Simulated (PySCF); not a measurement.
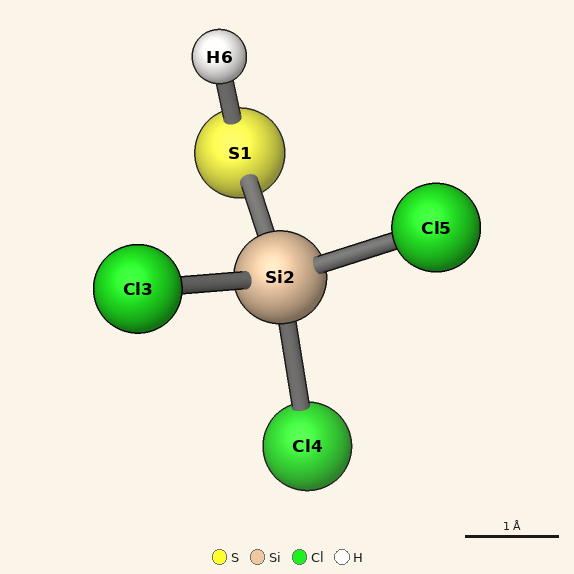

Orthographic view with a scale bar. The computed structure is the end point of a PBE0-D3(BJ)/def2-SVP optimisation. No frequency run is at hand to confirm it as a minimum.

Give an XYZ file in the frame of the picture: x to the right, y up, z towards the viewer, origin at the mean of the atomic positions.

```xyz
6
Cl3HSSi
S   -0.33   0.96  -1.44
Si   0.11  -0.38   0.13
Cl  -1.43  -0.51   1.48
Cl   0.40  -2.21  -0.74
Cl   1.79   0.15   1.17
H   -0.55   1.99  -0.60
```

The PBE0-D3(BJ)/def2-SVP geometry optimisation behind this (6 atoms in its input) took 15 s (wall time) on one thread (processor not recorded).
